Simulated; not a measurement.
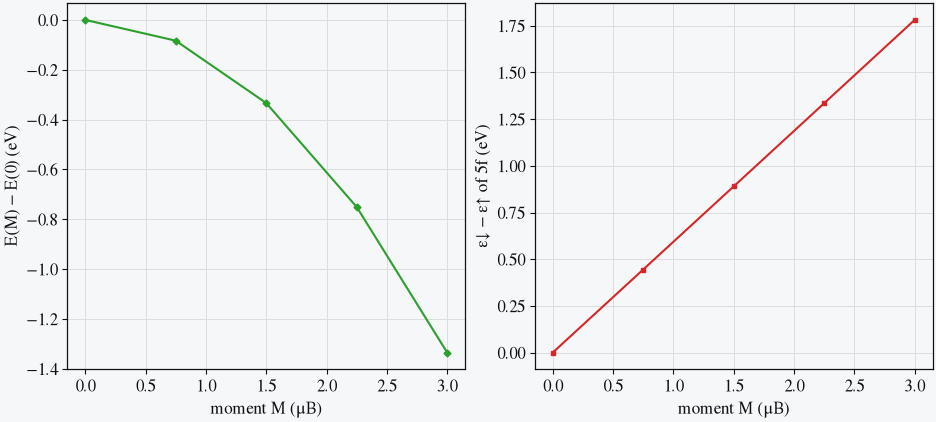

For Fm³⁺ in [Rn] 5f11, the spin moment of the 5f shell is fixed at a series of values. All numbers are computed, not measured: scalar-relativistic Kohn-Sham, PBEsol, spin-polarised, spherical densities, point nucleus (the in-house radial solver). The plot shows the energy and the exchange splitting.

### Describe both curves.

The energy falls with the moment, to −1.34 eV at M = 3 μB, the largest moment run, in line with Hund's first rule (at fractional spins the functional's fractional-spin error adds to the fall). A fit E = −I M²/4 gives an exchange integral I of about 0.59 eV, and the exchange splitting grows nearly in proportion to M, to 1.78 eV (0.59 eV per μB).

Time and hardware: 5 timed runs behind this took 0.38 to 0.4 s of wall time each (median 0.4 s), on one thread (processor not recorded).
